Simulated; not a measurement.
**HfNH5O2F2: geometry relaxation**

- system: HfNH5O2F2
- method: RKS PBE0-D4/def2-SVP

The input holds or restrains some coordinates. It belongs to a series of runs on one base structure; here: pulled along the bonds that form and break, towards end A.

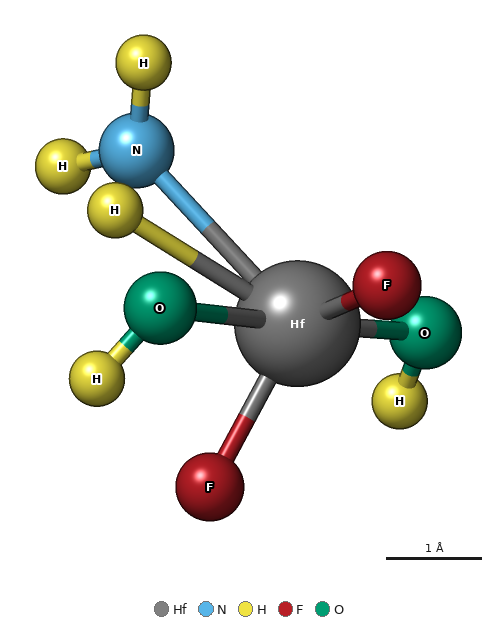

**Figure 1.** The starting structure (ball-and-stick view, seen at a tilt). Sticks mark near contacts. Bond lengths as drawn: F–Hf 1.98 Å, Hf–N 2.56 Å, Hf–O 2.07 to 2.37 Å, H–Hf 2.45 Å, H–N 1.06 Å and H–O 1.01 Å.

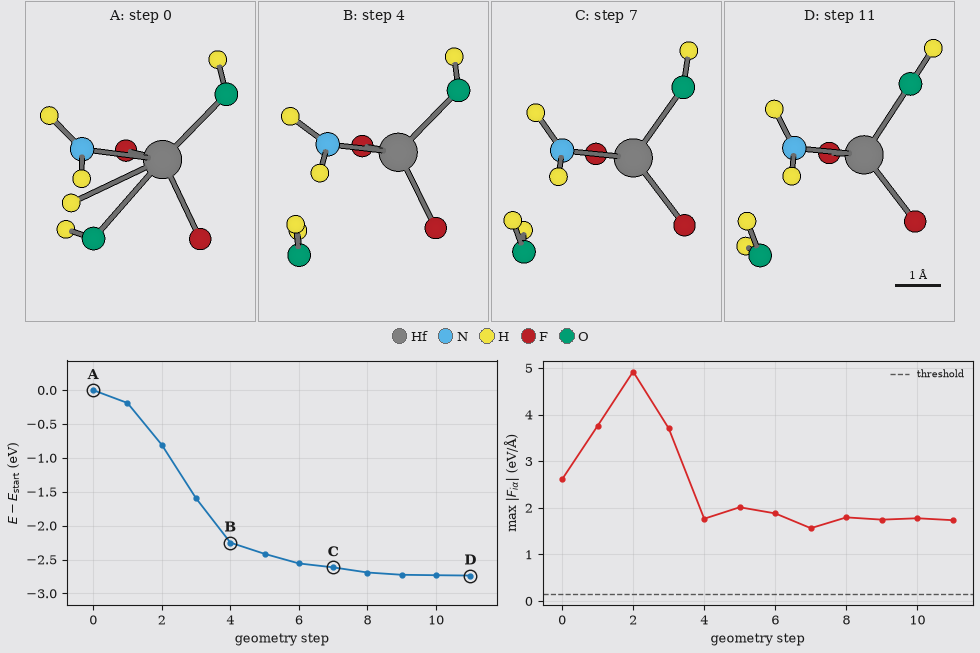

**Figure 2.** Frames of the restrained relaxation (ball-and-stick view, seen at a tilt) above the curves, on which the letters mark them (the first geometry is step 0 here and step 1 in the log).

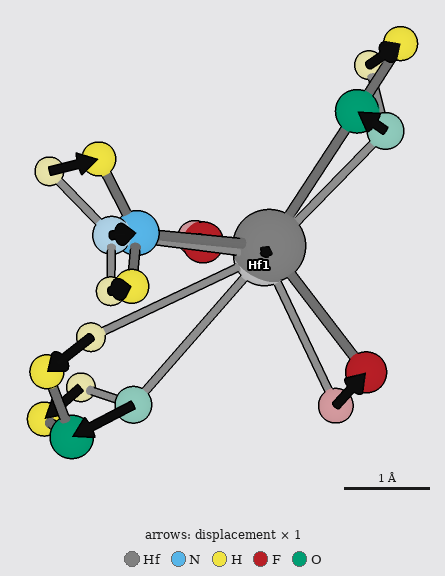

**Figure 3.** Start (faint) and end (solid) with the displacements as black arrows, at true length (ball-and-stick view, seen at a tilt). The two geometries are laid on each other by the best rigid fit. The energy falls by 2.735 eV in 11 geometry steps. The largest force component goes from 2.6 to 1.7 eV/Å. O9 moves most after the best rigid fit: 0.83 Å. Largest moves by element: O 0.83 Å, H 0.82 Å, F 0.60 Å, N 0.39 Å, Hf 0.14 Å. Distances before and after: Hf1–O9 2.370 → 3.257 Å, Hf1–H11 2.447 → 3.043 Å, O9–H11 1.507 → 0.987 Å, Hf1–N2 2.560 → 2.157 Å. New bonds form: O9–H11 (1.51 → 0.99 Å). Bonds break: Hf1–O9 (2.37 → 3.26 Å). Among the angles that change: Hf1–O6–H7 109.5° → 172.7°, H3–N2–H4 120.0° → 108.1°, F5–Hf1–F8 109.5° → 114.9°. (Atoms are counted from 1 in the order of the input.)

These pictures come from the run below.

## The input
```yaml
crystal:
  periodic: [false, false, false]
  atoms:
    - { symbol: Hf, position_ang: [0.0, 0.0, 0.0] }
    - { symbol: "N", position_ang: [0.0, 0.0, 2.56] }
    - { symbol: H, position_ang: [-0.877, -0.2713, 3.09] }
    - { symbol: H, position_ang: [0.877, 0.2713, 3.09] }
    - { symbol: F, position_ang: [1.8671, 0.0, -0.6593] }
    - { symbol: O, position_ang: [-0.975, 1.6891, -0.6893] }
    - { symbol: H, position_ang: [-1.9328, 1.4584, -0.9117] }
    - { symbol: F, position_ang: [-0.9326, -1.6157, -0.6593] }
    - { symbol: O, position_ang: [1.237, -1.8784, 0.7473] }
    - { symbol: H, position_ang: [0.6706, -2.7104, 0.6628] }
    - { symbol: H, position_ang: [0.7761, -1.1786, 1.9994] }
basis:
  gaussian: { orbitals: def2-SVP }
hamiltonian:
  xc: pbe0
  dispersion: d4
relax:
  f_tol: 0.15
  max_steps: 25
  restrain:
    - { distance: [0, 8], at: 3.27, k: 30.0 }
    - { distance: [10, 1], at: 2.26, k: 30.0 }
    - { distance: [0, 1], at: 2.21, k: 30.0 }
    - { distance: [10, 8], at: 1.01, k: 30.0 }
```

Launched with:
```bash
dft run input.yaml --threads 4 --pin off --max-ram 5120MiB --backend cpu --events-out ev --progress --plain --runs-dir out
```

## What the program printed
```
The last accepted step is kept in [file] (removed where the run ends without a failure and the disk answers)
Engine: dft, aarch64-unknown-linux-gnu
Functional definition: PBE0
  parameter a = 0.25
  parameter kappa = 0.804
  parameter beta = 0.06672455060314922
  exchange = (1 - a)*pbe_x(kappa = kappa, mu = beta*pi^2/3) + a*exact_x
  correlation = pbe_c(beta = beta)
1329 factors; integrals over basis functions are off by at most 3.8e-4 eV
mean field evaluation 1: about -12374.4155 eV, gradient 9.3e1 eV
mean field evaluation 2: about -12238.8355 eV, gradient 2.6e2 eV
mean field evaluation 4: about -12389.9741 eV, gradient 1.8e1 eV
mean field evaluation 8: about -12390.6406 eV, gradient 7.7e-1 eV
mean field evaluation 16: about -12390.6417 eV, gradient 4.0e-4 eV
mean field -12390.64168743 eV, -455.3476833345 hartree, gradient 3.6e-5 eV, S^2 0.000000; 0 other end points of the search recorded, 0 dependent functions left out
the calculation of the forces begins
reference -12390.64174810 eV, -455.3476855642 hartree; 29, 29 occupied and 98, 98 virtual orbitals, 1329 factors
relax step   1: F+E_penalty+E_count = -12390.80329263 eV  Δ(F+E_penalty+E_count) = +0.000e0 eV  max|allowed force component| = 2.612e0 eV/Å  E_restraint = 25.93469030 eV  max|allowed force component, restraints' pulls added| = 2.411e1 eV/Å  Δτ_max = 0.0000 Å  (30 SCF iters, accepted)
  distance Hf 0 - O 8 = 2.3700 Å
  distance H 10 - N 1 = 1.5185 Å
  distance Hf 0 - N 1 = 2.5600 Å
  distance H 10 - O 8 = 1.5066 Å
these checks for a lower state are left out or cut short: starts, cluster_reference, orbital_swaps, neighbouring_geometries, increment
1329 factors; integrals over basis functions are off by at most 3.7e-4 eV
mean field -12390.83367289 eV, -455.3547386700 hartree, gradient 2.4e-5 eV, S^2 0.000000; 0 other end points of the search recorded, 0 dependent functions left out
[... from here on the field's lines of each further geometry are left out, up to the last ...]
relax step   2: F+E_penalty+E_count = -12390.99226661 eV  Δ(F+E_penalty+E_count) = -1.890e-1 eV  max|allowed force component| = 3.759e0 eV/Å  E_restraint = 11.64681830 eV  max|allowed force component, restraints' pulls added| = 1.777e1 eV/Å  Δτ_max = 0.1949 Å  (35 SCF iters, accepted)
relax step   3: F+E_penalty+E_count = -12391.60908980 eV  Δ(F+E_penalty+E_count) = -6.168e-1 eV  max|allowed force component| = 4.923e0 eV/Å  E_restraint = 4.03372719 eV  max|allowed force component, restraints' pulls added| = 8.829e0 eV/Å  Δτ_max = 0.1948 Å  (36 SCF iters, accepted)
relax step   4: F+E_penalty+E_count = -12392.39873853 eV  Δ(F+E_penalty+E_count) = -7.896e-1 eV  max|allowed force component| = 3.707e0 eV/Å  E_restraint = 0.80819077 eV  max|allowed force component, restraints' pulls added| = 5.594e0 eV/Å  Δτ_max = 0.1990 Å  (36 SCF iters, accepted)
relax step   5: F+E_penalty+E_count = -12393.05238670 eV  Δ(F+E_penalty+E_count) = -6.536e-1 eV  max|allowed force component| = 1.767e0 eV/Å  E_restraint = 0.07089152 eV  max|allowed force component, restraints' pulls added| = 1.863e0 eV/Å  Δτ_max = 0.1990 Å  (35 SCF iters, accepted)
relax step   6: F+E_penalty+E_count = -12393.21853974 eV  Δ(F+E_penalty+E_count) = -1.662e-1 eV  max|allowed force component| = 2.013e0 eV/Å  E_restraint = 0.05955319 eV  max|allowed force component, restraints' pulls added| = 1.461e0 eV/Å  Δτ_max = 0.2000 Å  (30 SCF iters, accepted)
relax step   7: F+E_penalty+E_count = -12393.35989406 eV  Δ(F+E_penalty+E_count) = -1.414e-1 eV  max|allowed force component| = 1.881e0 eV/Å  E_restraint = 0.05060462 eV  max|allowed force component, restraints' pulls added| = 1.135e0 eV/Å  Δτ_max = 0.1994 Å  (30 SCF iters, accepted)
relax step   8: F+E_penalty+E_count = -12393.41783947 eV  Δ(F+E_penalty+E_count) = -5.795e-2 eV  max|allowed force component| = 1.564e0 eV/Å  E_restraint = 0.04905833 eV  max|allowed force component, restraints' pulls added| = 1.011e0 eV/Å  Δτ_max = 0.1908 Å  (36 SCF iters, accepted)
relax step   9: F+E_penalty+E_count = -12393.49382634 eV  Δ(F+E_penalty+E_count) = -7.599e-2 eV  max|allowed force component| = 1.796e0 eV/Å  E_restraint = 0.05516254 eV  max|allowed force component, restraints' pulls added| = 3.028e-1 eV/Å  Δτ_max = 0.1996 Å  (30 SCF iters, accepted)
relax step  10: F+E_penalty+E_count = -12393.52741016 eV  Δ(F+E_penalty+E_count) = -3.358e-2 eV  max|allowed force component| = 1.747e0 eV/Å  E_restraint = 0.05570592 eV  max|allowed force component, restraints' pulls added| = 1.923e-1 eV/Å  Δτ_max = 0.1925 Å  (30 SCF iters, accepted)
relax step  11: F+E_penalty+E_count = -12393.53363486 eV  Δ(F+E_penalty+E_count) = -6.225e-3 eV  max|allowed force component| = 1.777e0 eV/Å  E_restraint = 0.05542878 eV  max|allowed force component, restraints' pulls added| = 2.154e-1 eV/Å  Δτ_max = 0.1114 Å  (30 SCF iters, accepted)
the calculation of the forces begins
reference -12393.38364847 eV, -455.4484485442 hartree; 29, 29 occupied and 98, 98 virtual orbitals, 1329 factors
relax step  12: F+E_penalty+E_count = -12393.53877937 eV  Δ(F+E_penalty+E_count) = -5.145e-3 eV  max|allowed force component| = 1.735e0 eV/Å  E_restraint = 0.05336893 eV  max|allowed force component, restraints' pulls added| = 9.768e-2 eV/Å  Δτ_max = 0.0843 Å  (30 SCF iters, accepted)
  distance Hf 0 - O 8 = 3.2571 Å
  distance H 10 - N 1 = 2.2572 Å
  distance Hf 0 - N 1 = 2.1568 Å
  distance H 10 - O 8 = 0.9865 Å
1329 factors; integrals over basis functions are off by at most 6.8e-4 eV
mean field -12393.38358735 eV, -455.4484462981 hartree, gradient 1.5e-5 eV, S^2 0.000000; 1 other end points of the search recorded, 0 dependent functions left out
the calculation of the forces begins
reference -12393.38364847 eV, -455.4484485442 hartree; 29, 29 occupied and 98, 98 virtual orbitals, 1329 factors
Total energy: -12393.53884049 eV, -455.4541517456 hartree
Atom 0 at    -0.063416     0.130901     0.023189 Å, force     0.236160    -0.468154     1.735472 eV/Å
Atom 1 at    -0.057093     0.037963     2.177957 Å, force     0.029687    -0.002717    -1.618761 eV/Å
Atom 2 at    -0.879756     0.209093     2.751637 Å, force    -0.000101     0.004056     0.014074 eV/Å
Atom 3 at     0.767399     0.271096     2.728902 Å, force    -0.000075     0.002705     0.017562 eV/Å
Atom 4 at     1.662045     0.586875    -0.671667 Å, force    -0.031740     0.003417     0.006171 eV/Å
Atom 5 at    -1.300901     1.482020    -0.495414 Å, force    -0.048301     0.035225    -0.022774 eV/Å
Atom 6 at    -1.964048     2.078933    -0.835438 Å, force     0.021517     0.009637     0.008859 eV/Å
Atom 7 at    -0.812864    -1.499802    -0.674143 Å, force     0.019957     0.023654     0.018757 eV/Å
Atom 8 at     1.501062    -2.416380     1.316533 Å, force    -0.635262     0.601503     0.324269 eV/Å
Atom 9 at     0.961482    -3.118612     0.934262 Å, force     0.009550     0.004066    -0.014545 eV/Å
Atom 10 at     0.896490    -1.997688     1.974083 Å, force     0.398607    -0.213392    -0.469084 eV/Å
Dipole moment:    -0.640414     0.330200     0.322540 e Å
```

## Trajectory as extended XYZ (Å, eV, eV/Å), 10 of the 12 frames kept, from step=1 to step=12
```
11
Properties=species:S:1:pos:R:3:forces:R:3 step=1 energy=-12390.80329
Hf    0.0000    0.0000    0.0000    2.6120  -2.1892   0.6935
N     0.0000    0.0000    2.5600    1.6550  -1.9266  -2.5368
H    -0.8770   -0.2713    3.0900    1.8542   0.4632  -0.3331
H     0.8770    0.2713    3.0900   -1.9751   0.0112  -0.2111
F     1.8671    0.0000   -0.6593   -2.1143   1.4278   0.0776
O    -0.9750    1.6891   -0.6893   -1.1276  -2.6045   0.3358
H    -1.9328    1.4584   -0.9117    1.7180   0.8455   0.2645
F    -0.9326   -1.6157   -0.6593   -0.1116   1.9612   0.2317
O     1.2370   -1.8784    0.7473   -2.5482   0.2920   2.1649
H     0.6706   -2.7104    0.6628    1.0551   1.6398   0.3704
H     0.7761   -1.1786    1.9994   -1.0173   0.0796  -1.0575
11
Properties=species:S:1:pos:R:3:forces:R:3 step=2 energy=-12390.99227
Hf   -0.0613    0.1079    0.0313    3.4724  -3.7594   1.4029
N    -0.0425    0.0850    2.5061    1.0682  -0.9684  -1.7079
H    -0.8611   -0.2664    3.0828    1.5842   0.6631  -0.6696
H     0.8507    0.2709    3.0792   -2.1633  -0.1640  -0.8883
F     1.8347    0.0163   -0.6538   -2.6922   1.2780   0.4896
O    -0.9844    1.6792   -0.6886   -1.2078  -1.1089  -0.0396
H    -1.9255    1.4645   -0.9115    0.9227   0.7540   0.0299
F    -0.9299   -1.5846   -0.6524    0.3129   2.4533   0.6854
O     1.3055   -1.9826    0.8865   -2.3736   1.9613   2.7428
H     0.6698   -2.7114    0.6667    0.5921   0.9346   0.6773
H     0.8545   -1.3144    1.8836    0.4844  -2.0437  -2.7226
11
Properties=species:S:1:pos:R:3:forces:R:3 step=3 energy=-12391.60909
Hf   -0.1018    0.1884    0.0690    4.0270  -4.9234   1.8720
N    -0.0855    0.1667    2.4523    0.9705  -0.7303  -0.8044
H    -0.8441   -0.2556    3.0697    1.2998   0.8337  -1.0391
H     0.8201    0.2675    3.0591   -2.2789  -0.0947  -1.4860
F     1.7965    0.0322   -0.6443   -2.7859   1.1969   0.7297
O    -0.9985    1.6781   -0.6917   -1.2208   0.2875  -0.4055
H    -1.9232    1.4734   -0.9141    0.1074   0.6484  -0.2086
F    -0.9223   -1.5488   -0.6393    0.4730   2.6063   0.9506
O     1.3568   -2.0670    0.9967   -1.8929   1.5581   1.8969
H     0.6723   -2.7054    0.6779    0.5589   0.8570   0.7338
H     0.9400   -1.4650    1.7945    0.7420  -2.2396  -2.2394
11
Properties=species:S:1:pos:R:3:forces:R:3 step=5 energy=-12393.05239
Hf   -0.0734    0.2328    0.1187    0.5700  -0.9849   1.6345
N    -0.0849    0.1536    2.2846    0.5036  -0.3635   0.3221
H    -0.8277   -0.1712    2.9503    0.5970   0.4731  -1.0241
H     0.7418    0.3135    2.9278   -1.0454  -0.0441  -1.1677
F     1.6828    0.2001   -0.6051    0.1035   0.4224  -0.0277
O    -1.0693    1.6973   -0.6773   -0.2315  -0.2448   0.1221
H    -1.9776    1.5393   -0.9536   -0.1454   0.3824  -0.1596
F    -0.9289   -1.3678   -0.5262   -0.0691   0.2873   0.2190
O     1.4892   -2.3729    1.2113   -1.7669  -0.1873  -0.9683
H     0.7044   -2.7215    0.6885    1.4539   0.4598   0.9440
H     1.0540   -1.7387    1.8109    0.0302  -0.2004   0.1057
11
Properties=species:S:1:pos:R:3:forces:R:3 step=6 energy=-12393.21854
Hf   -0.0790    0.2308    0.0830    0.7557  -0.8217   2.0133
N    -0.0448    0.1171    2.2401    0.1114  -0.1466  -0.0260
H    -0.8177   -0.1315    2.8946    0.5654   0.3779  -0.7910
H     0.7775    0.2981    2.8649   -0.8194  -0.0797  -0.8993
F     1.6851    0.2891   -0.6139    0.1764   0.3453  -0.1303
O    -1.1080    1.6995   -0.6475   -0.4403  -0.1807  -0.0385
H    -2.0146    1.6104   -0.9639    0.0536   0.3542  -0.0541
F    -0.9226   -1.3765   -0.5329   -0.1752   0.0213   0.0387
O     1.4944   -2.3526    1.2512   -1.6073  -0.0400  -0.4350
H     0.7573   -2.7464    0.7142    1.0468   0.3336   0.6666
H     0.9827   -1.8737    1.9401    0.3329  -0.1636  -0.3444
11
Properties=species:S:1:pos:R:3:forces:R:3 step=7 energy=-12393.35989
Hf   -0.0169    0.2349    0.0786    0.3549  -0.5291   1.8811
N    -0.0140    0.1132    2.2344    0.0367   0.0130  -0.3813
H    -0.8131   -0.0580    2.8761    0.5380   0.2411  -0.6874
H     0.7870    0.3549    2.8522   -0.5873  -0.1396  -0.6522
F     1.7251    0.4823   -0.6427    0.1765   0.1950  -0.0378
O    -1.1509    1.6476   -0.6123   -0.1985  -0.3149   0.0443
H    -2.0526    1.6031   -0.9442    0.0256   0.2616  -0.0237
F    -0.8129   -1.3994   -0.5295   -0.1645  -0.0119  -0.0321
O     1.4296   -2.4349    1.2455   -1.2421   0.3302  -0.0267
H     0.6978   -2.8623    0.7493    0.6582   0.2509   0.3766
H     0.9312   -1.9169    1.9225    0.4026  -0.2962  -0.4608
11
Properties=species:S:1:pos:R:3:forces:R:3 step=8 energy=-12393.41784
Hf    0.0350    0.2015    0.0560    0.4183   0.1264   1.5643
N     0.0262    0.0809    2.2088   -0.7643   0.1283  -0.6014
H    -0.8250    0.0858    2.8242    1.0111   0.0511  -0.8469
H     0.8213    0.3446    2.8043   -0.2492  -0.0835  -0.2752
F     1.7740    0.6666   -0.6489   -0.4861  -0.1629   0.2223
O    -1.2047    1.5658   -0.5552   -0.2627  -0.4554  -0.0252
H    -2.1023    1.6337   -0.9138    0.4892   0.0921   0.1949
F    -0.7561   -1.4360   -0.5667    0.0063  -0.0316  -0.0344
O     1.3855   -2.5034    1.2853   -0.7912   0.8327   0.5142
H     0.6687   -2.8671    0.7459    0.0980  -0.0599   0.0822
H     0.8879   -2.0080    1.9901    0.5307  -0.4373  -0.7946
11
Properties=species:S:1:pos:R:3:forces:R:3 step=10 energy=-12393.52741
Hf   -0.0174    0.1562    0.0377    0.0818  -0.2790   1.7473
N    -0.0178    0.0621    2.1913    0.0091  -0.0265  -1.6236
H    -0.8442    0.2028    2.7662   -0.0641   0.0097   0.0178
H     0.7951    0.2994    2.7564    0.0490   0.0006  -0.0082
F     1.7090    0.6358   -0.6319    0.0342  -0.0169  -0.0357
O    -1.2585    1.5036   -0.5117   -0.1387  -0.0098  -0.0296
H    -2.0540    1.9078   -0.8637    0.1923  -0.0294   0.0752
F    -0.7932   -1.4599   -0.6605    0.0415  -0.0498   0.0098
O     1.4570   -2.4539    1.3114   -0.6375   0.5957   0.2279
H     0.8705   -3.0875    0.8785    0.0482   0.0206   0.0241
H     0.8639   -2.0020    1.9561    0.3842  -0.2151  -0.4049
11
Properties=species:S:1:pos:R:3:forces:R:3 step=11 energy=-12393.53363
Hf   -0.0444    0.1430    0.0224    0.1069  -0.3864   1.7771
N    -0.0570    0.0430    2.1760    0.1009  -0.0233  -1.6522
H    -0.8683    0.2384    2.7548   -0.0941   0.0033   0.0268
H     0.7727    0.2297    2.7343    0.0710   0.0351   0.0283
F     1.6845    0.6103   -0.6546    0.0043  -0.0184  -0.0203
O    -1.2789    1.4993   -0.5008    0.2154  -0.1903   0.1113
H    -2.0056    2.0060   -0.8433   -0.2047   0.1954  -0.1052
F    -0.8190   -1.4758   -0.6725    0.0433  -0.0091  -0.0099
O     1.4891   -2.4265    1.3070   -0.4911   0.7529   0.3681
H     0.9308   -3.1170    0.9370   -0.0891  -0.0835  -0.0495
H     0.9065   -1.9860    1.9696    0.3372  -0.2756  -0.4745
11
Properties=species:S:1:pos:R:3:forces:R:3 step=12 energy=-12393.53878
Hf   -0.0634    0.1309    0.0232    0.2362  -0.4682   1.7355
N    -0.0571    0.0380    2.1780    0.0297  -0.0027  -1.6188
H    -0.8798    0.2091    2.7516   -0.0001   0.0041   0.0141
H     0.7674    0.2711    2.7289   -0.0001   0.0027   0.0176
F     1.6620    0.5869   -0.6717   -0.0317   0.0034   0.0062
O    -1.3009    1.4820   -0.4954   -0.0483   0.0352  -0.0228
H    -1.9640    2.0789   -0.8354    0.0215   0.0096   0.0089
F    -0.8129   -1.4998   -0.6741    0.0200   0.0237   0.0188
O     1.5011   -2.4164    1.3165   -0.6353   0.6015   0.3243
H     0.9615   -3.1186    0.9343    0.0095   0.0041  -0.0145
H     0.8965   -1.9977    1.9741    0.3986  -0.2134  -0.4691
```

## Results in brief

```csv
quantity,value
outcome,converged under the restraints of the input
total energy,−12393.5388 eV
mean-field energy,−12393.3836 eV
"largest force (length of the vector) at the end, held atoms and coordinates included",1.813 eV/Å
hardware,"4 threads of Arm Neoverse V1, 24 GiB of memory available, shared host"
wall time,34 s (CPU time 2.1 min)
peak memory,0.32 GiB
```
